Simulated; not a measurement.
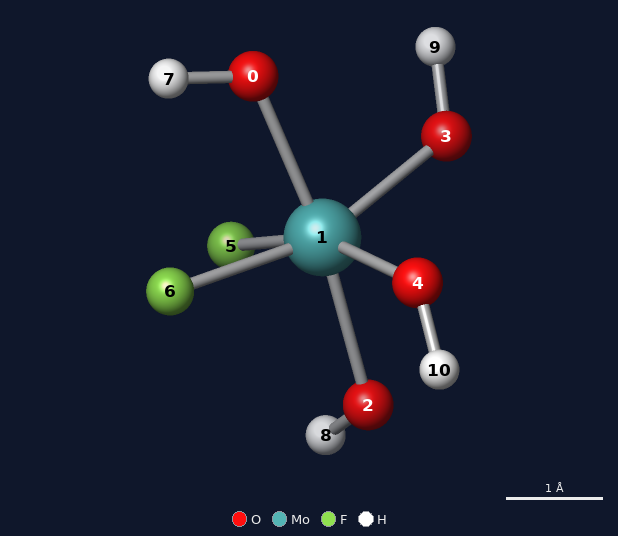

Starting geometry of the run. Atoms are numbered from 0, in the order of the input.

The calculation was set up as follows.

```yaml
crystal:
  periodic: [false, false, false]
  atoms:
    - {symbol: O, position_ang: [-1.048877, -1.377770, 0.790764]}
    - {symbol: Mo, position_ang: [0.018863, -0.005760, 0.024694]}
    - {symbol: O, position_ang: [1.248901, 1.330790, -0.534924]}
    - {symbol: O, position_ang: [-0.305511, -0.954795, -1.518368]}
    - {symbol: O, position_ang: [-1.200258, 1.329316, -0.318814]}
    - {symbol: F, position_ang: [1.631844, -0.919293, 0.309568]}
    - {symbol: F, position_ang: [0.129164, 0.476706, 1.833950]}
    - {symbol: H, position_ang: [-1.084589, -1.387245, 1.753301]}
    - {symbol: H, position_ang: [2.179273, 1.118786, -0.403541]}
    - {symbol: H, position_ang: [-0.599167, -1.871166, -1.538233]}
    - {symbol: H, position_ang: [-0.969654, 2.260442, -0.398386]}
basis:
  gaussian: {orbitals: def2-SVP}
hamiltonian: {xc: {name: revPBE}, dispersion: d4}
md: {timestep: 1 fs, n_steps: 30, ensemble: nve, temperature: 300, initial_velocities: maxwell_boltzmann, seed: 552}
```

It was started with:

```sh
dft run in.yaml --threads 8 --pin off --events-out ev --progress --plain --max-ram 20889MiB
```

Result (its end):

```
mean field -15534.55691537 eV, -570.8844369389 hartree, gradient 2.5e-5 eV, S^2 0.000000; 1 other end points of the search recorded, 0 dependent functions left out
the calculation of the forces begins
reference -15534.55701173 eV, -570.8844404802 hartree; 34, 34 occupied and 101, 101 virtual orbitals, 1403 factors
md step    30: t =    30.00 fs  T =   137.8 K  F+E_penalty+E_count = -15535.31159451 eV  E_kin = 0.160272 eV  conserved = -15535.15132208 eV  (38 SCF iters, 9 dispersion substeps)
Total energy: -15535.31169088 eV, -570.9121744273 hartree
Atom 0 at    -1.196463    -1.391006     0.756694 Å, force     0.914034     0.695332    -0.514586 eV/Å
Atom 1 at     0.009117    -0.007031     0.024526 Å, force     0.666216    -0.614221    -0.380189 eV/Å
Atom 2 at     1.300153     1.334736    -0.534893 Å, force     0.103779    -0.344987     0.087788 eV/Å
Atom 3 at    -0.293813    -0.962067    -1.589164 Å, force     0.362935     0.275158     0.698145 eV/Å
Atom 4 at    -1.294445     1.292015    -0.346350 Å, force     0.189612     1.204015     1.108911 eV/Å
Atom 5 at     1.692140    -0.895431     0.380656 Å, force    -0.729415    -0.285903    -0.254514 eV/Å
Atom 6 at     0.286687     0.515575     1.853291 Å, force    -0.818376    -0.172565    -0.480235 eV/Å
Atom 7 at    -1.279515    -1.409824     1.721096 Å, force     0.014308    -0.013924     0.542504 eV/Å
Atom 8 at     2.239866     1.058170    -0.346706 Å, force    -0.780924     0.182031    -0.115345 eV/Å
Atom 9 at    -0.465060    -1.926238    -1.661541 Å, force    -0.013758     0.228500     0.086506 eV/Å
Atom 10 at    -1.308814     2.192298     0.112907 Å, force     0.091589    -1.153436    -0.778984 eV/Å
Dipole moment:    -0.225928     0.009496    -0.003247 e Å
```

Self-consistency was reached.

The run behind this (11 atoms in its input) took 48 s on 8 threads of AMD EPYC. The host was shared, and the program was a development build.
